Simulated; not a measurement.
# Te on the Si site in Si: how the atoms around it move

Te on the Si site in Si, a crystal with space group Fd3̄m: charge state +1, in a supercell of 64 atoms whose total spin moment was set to 1 μB. The atoms were relaxed with PBE.

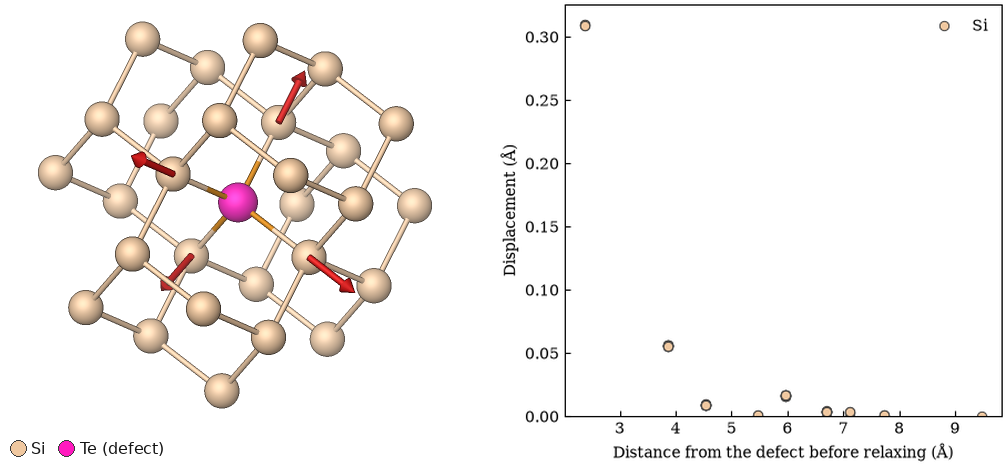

Left: the surroundings of the defect before relaxing, with arrows 5 times as long as the displacements. Right: how far each other atom moves.

The nearest neighbours of the Te atom are four Si. Their distance from it grows from 2.37 to 2.68 Å on average. The largest displacement of another atom is 0.31 Å; beyond 5.5 Å, half the shortest distance between a defect and its periodic image, no atom moves by more than 0.02 Å.

Run time: 49 s on 4 threads of Arm Neoverse V2, shared host (relaxation of atoms, PBE, spin-polarised, Si63Te, 64 atoms, charge +1, k-mesh 1×1×1, cutoff 420 eV).
